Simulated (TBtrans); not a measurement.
# Eigenchannels: Bi chain with one bond drawn out by 1.4 Å

The transmission of a Bi chain with one bond drawn out by 1.4 Å is taken apart here into eigenchannels, independent ways through the junction (PBE in SIESTA and TBtrans, SZP basis). They are numbered by size at each energy, so that one number can stand for different waves at different energies. The atoms stand where they were built, without relaxation. Spin–orbit coupling is left out, which changes the bands of Bi strongly. Both spins are treated alike.

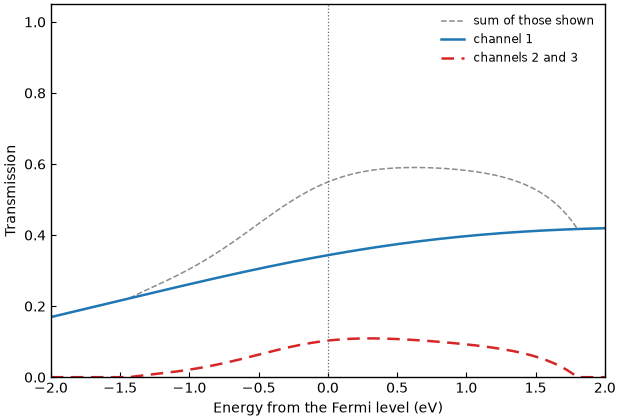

At the Fermi level channel 1, channel 2 and channel 3 pass 0.34, 0.10 and 0.10 of an electron wave for each spin; at low temperature one of them carries about 65 % of the current. In this window channel 2 passes more than a tenth only between −0.05 and 0.78 eV. The leads are straight, evenly spaced chains, which a free chain of such atoms needn't be.

Unless a measurement is named, the values are calculated.

Measured cost: 1.4 s on 2 MPI ranks of Arm Neoverse V2, shared host (TBtrans, transmission, PBE, Bi, 10 atoms, k-mesh 1×1×2, basis SZP, transverse mesh 1×1). The earlier runs whose files it reads are not counted.
